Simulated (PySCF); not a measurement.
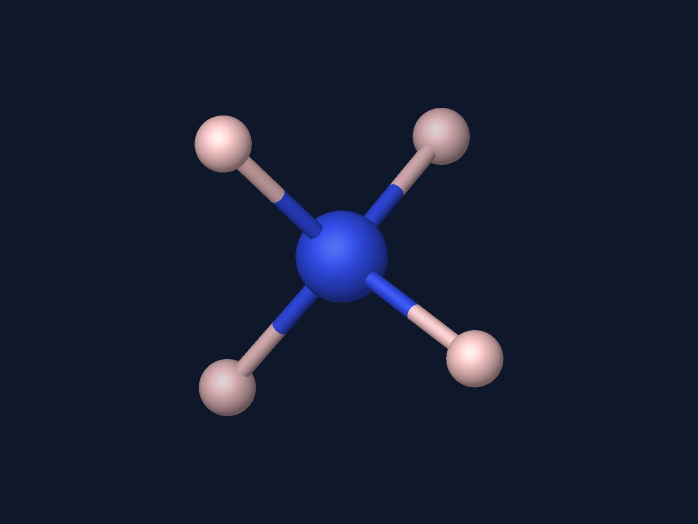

The picture comes from a calculation with PySCF.

The picture shows a molecular structure as a ball-and-stick model. Every bond is drawn as one stick, whatever its order. Colours: hydrogen pink, silicon blue.

Description:

The molecule is SiH4. This geometry has Td symmetry. Coordination: 1 Si tetrahedral.

A run of the PBE0-D4/def2-TZVP relaxation behind this (5 atoms in its input) took 3.5 s on 4 threads of Arm Neoverse V1. The host was shared, so the time is rough.
